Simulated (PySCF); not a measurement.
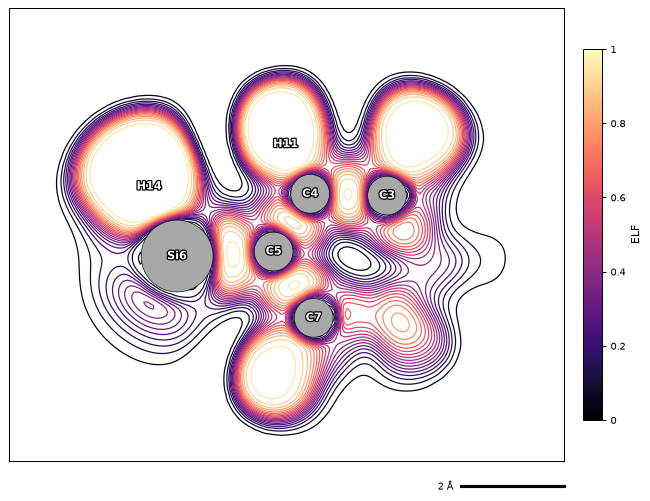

C5H9NOSi (SMILES O=C1CC=C([SiH3])CN1). ELF on the plane of atoms C3, C4 and H11. Grey discs cover the atomic cores.

Geometry: GFN2-xTB.

The calculation used PBE0/pcSseg-1, SCF density, gas phase, non-relativistic in PySCF.

The calculation's input:

```
{"job": {"kind": "nmr", "xc": "PBE0", "basis": "pcSseg-1"}, "charge": 0, "multiplicity": 1}
O     -2.923860    -0.539707     1.418734
C     -1.974363    -0.211194     0.739815
C     -1.581333    -0.908184    -0.552933
C     -0.093554    -1.016118    -0.657228
C      0.695465    -0.024114    -0.256367
Si     2.574243    -0.038068    -0.341958
C      0.010628     1.192444     0.312813
N     -1.165526     0.816535     1.064539
H     -1.964038    -0.296177    -1.378098
H     -2.072456    -1.879928    -0.595870
H      0.314415    -1.929324    -1.062956
H      3.105379     0.074541     1.019471
H      3.006989     1.127852    -1.119203
H      3.018215    -1.275534    -0.978215
H     -0.268553     1.864788    -0.514475
H      0.683360     1.743870     0.972948
H     -1.372009     1.310349     1.919074
```

Run with:

```sh
OMP_NUM_THREADS=1 python probes_run.py task.json out
```

### What do the fields say about this system?

- The plane passes through C, Si and H nuclei.
- C–C (1.33 Å): the ELF peaks at about 0.90 between the atoms (a short, multiple covalent bond).
- C–Si (1.88 Å): the ELF peaks at about 0.95 between the atoms, as expected for a covalent bond.
- C–C (1.50 Å): the ELF peaks at about 0.95 between the atoms: localised, covalent bonding.
- The ELF also peaks beside N8, away from the bonds: lone-pair regions.

Run time: the PBE0/pcSseg-1 NMR shielding run behind this (17 atoms in its input) took 40 s of wall time on one thread of Arm Neoverse V1, with a peak memory of 0.84 GiB. The host was shared with other jobs.
